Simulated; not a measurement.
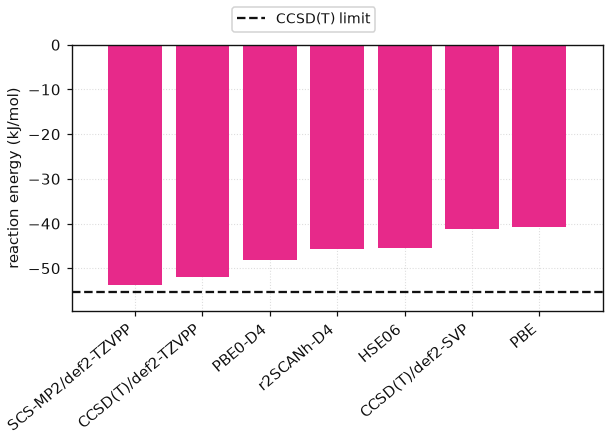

Electronic reaction energy of C₂H₆OSi (OC1C[SiH2]1) + CH₄ (C) → C₃H₈Si (CC1C[SiH2]1) + H₂O (O) (SMILES in brackets) at several levels (functionals in def2-TZVPP unless a basis is named), isolated molecules at PBE0-D4 triple-zeta geometries, minima by their frequencies, no zero-point or thermal terms. The line is frozen-core CCSD(T) at the basis limit (MP2 extrapolated from triple and quadruple zeta, plus CCSD(T) less MP2 in a smaller set). No dispersion term is added to HSE06 and PBE. The distance of SCS-MP2/def2-TZVPP, CCSD(T)/def2-TZVPP and CCSD(T)/def2-SVP to the limit includes basis error.

Question: What do zero-point energy and temperature add?

Answer: Zero-point change 1.2 kJ/mol; at 298.15 K and 1 bar the CCSD(T) limit plus thermal terms gives an enthalpy of reaction of −53.4 and a free energy of −55.6 kJ/mol (harmonic PBE0-D4 modes, ideal gas).

Question: What range do the values span, the line included?

Answer: From −55.2 kJ/mol (CCSD(T) limit) to −40.7 kJ/mol (PBE).
